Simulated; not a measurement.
## Electronic structure of C$_{2}$H$_{6}$BBrSi in real space

```xyz
11

C    -1.2602   -1.1848   -0.1045
Si    0.0008   -0.0687    0.7064
Br    1.0591   -1.2834    2.2556
B     0.5276    1.7265    0.4021
C     0.9786    0.9452   -0.7863
H    -1.9886   -1.5013    0.6578
H    -0.7865   -2.0880   -0.5172
H    -1.8005   -0.6523   -0.9013
H     1.0613    2.6113    1.0122
H     0.3128    0.3622   -1.4427
H     1.9606    1.0764   -1.2615
```

Level of theory: RKS PBE0-D4/def2-SVP.

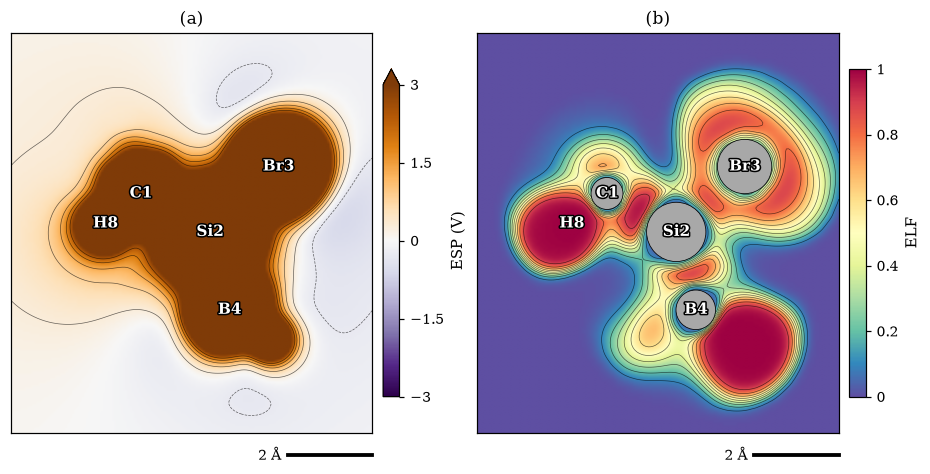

Figure 1. (a) electrostatic potential; (b) electron localisation function on the plane of atoms C1, Si2 and B4. Grey discs cover the atomic cores in the ELF map.

Interpret the plot.

Answer.
- The section cuts through C, Si, Br, B and H sites.
- C–Si (1.87 Å): the ELF peaks at about 0.95 between the atoms, as expected for localised, covalent bonding.
- Si–B (1.90 Å): the ELF peaks at about 0.85 between the atoms: localised, covalent bonding.
- Si–Br (2.24 Å): the ELF peaks at about 0.85 between the atoms: a shared but strongly polarised pair.
- C–H (1.10 Å): the ELF climbs to about 1 towards the hydrogen, as it does in any bond to H (an ordinary covalent bond to hydrogen).
- The ELF also peaks beside Br3, away from the bonds: lone-pair regions.
- In this plane, outside the dense part of the molecule, the potential is most negative (−0.6 V) near Br3.

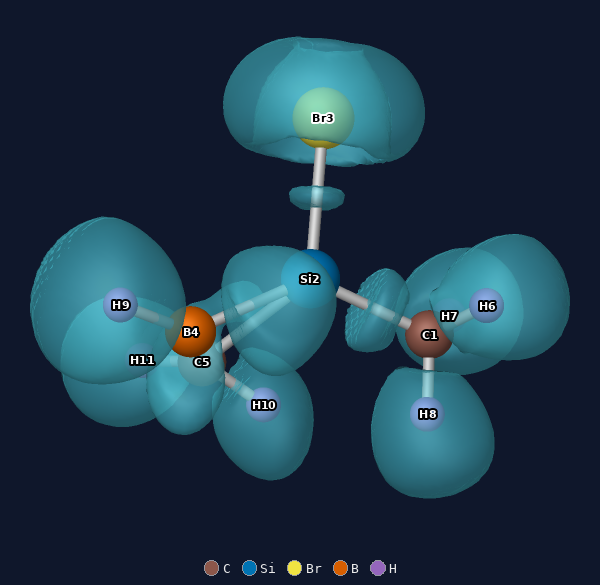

Figure 2. Isosurface of the ELF at 0.8 (cyan), seen at a tilt. Core shells and regions of very low density are left out.

Identify the bonds, lone pairs and shells in this picture.

Answer. At this value the surface marks out one region between bonded Br–Si atoms (shared pairs), one region between bonded B–C atoms (shared pairs), one region between bonded C–Si atoms (shared pairs), six regions around hydrogen nuclei, one region on Si in which the atom's valence shell and bonds are merged and one ring or bowl of non-bonding electrons around Br. Profiles from the grid: C–B (1.49 Å): the ELF peaks at about 0.95 between the atoms, as expected for a covalent bond.

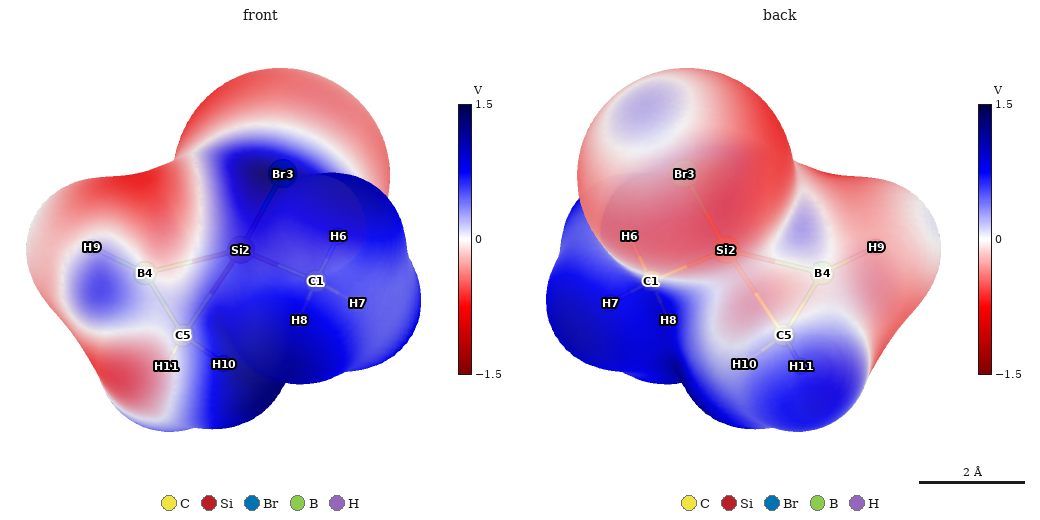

Figure 3. The electrostatic potential painted on the density surface at 0.002 e/bohr³, seen from the front and from behind; red is negative and blue positive.

Describe the electrostatic potential map.

Answer. The most negative region (about −0.6 V) lies over H9, the most positive (about +1.3 V) over Si2 and H10. Br3 shows a σ-hole: about +0.2 V at the tip opposite its bond, against about −0.4 V on its flanks.

Timing: the PBE0-D4/def2-SVP relaxation behind this (11 atoms in its input) took 2.4 min on 2 threads of Arm Neoverse N1, with a peak memory of 0.33 GiB. The command was `dft run input.yaml --threads 2 --pin off --max-ram 3072MiB --backend cpu --events-out ev --progress --plain --runs-dir out`. The host was shared, and the program was a development build.
